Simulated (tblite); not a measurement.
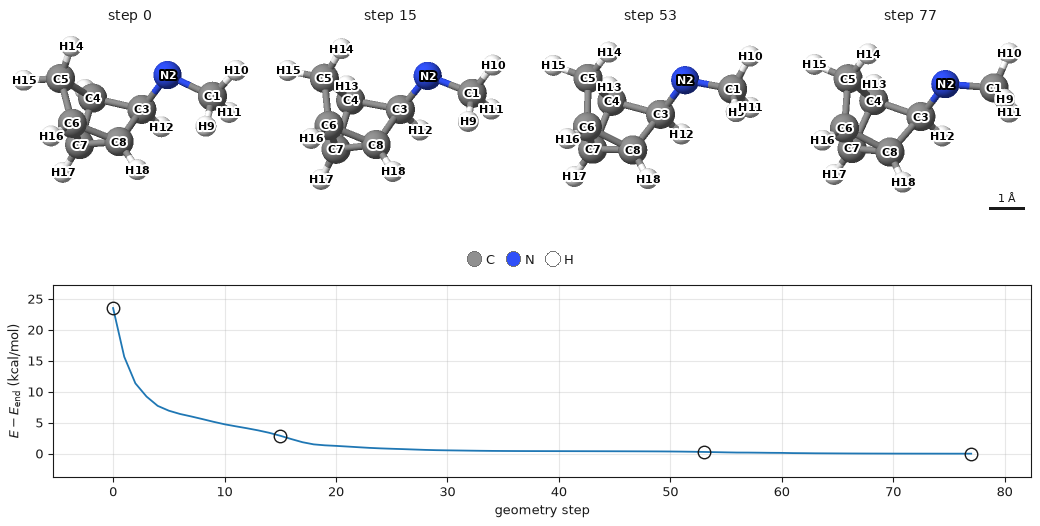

Frames of a relaxation of C7H10N (multiplicity 2), marked on the history of the run. Style: ball-and-stick. Shown from a free direction.

Computed with GFN2-xTB geometry optimisation, gas phase (tblite). 

Question: Describe the path.

Answer: The atom that moves furthest after the best rigid fit is H9 (0.97 Å). Largest moves by element: H 0.97 Å, C 0.40 Å, N 0.36 Å. Some distances before and after: C4–C7 1.479 → 1.549 Å, C1–N2 1.470 → 1.404 Å, C3–C4 1.507 → 1.555 Å, C7–C8 1.458 → 1.496 Å. Among the angles between lasting bonds that change: C3–C4–C5 116.7° → 103.1°, C1–N2–C3 106.8° → 118.3°, N2–C3–C8 108.6° → 117.9°. Groups turn about C1–N2 by about 40°, N2–C3 by about 30°. The energy falls by 23.5 kcal/mol in 77 geometry steps. From step 0 to 15: H15 moves most (0.35 Å), energy −20.6 kcal/mol. From step 15 to 53: H9 moves most (0.39 Å), energy −2.61 kcal/mol. From step 53 to 77: H9 moves most (0.43 Å), energy −0.28 kcal/mol.

Run time: the GFN2-xTB geometry optimisation behind this (18 atoms in its input) needed 0.39 s (wall time) on one thread of Arm Neoverse V2, with a peak memory of 0.18 GiB. The host was shared, so the time is rough.
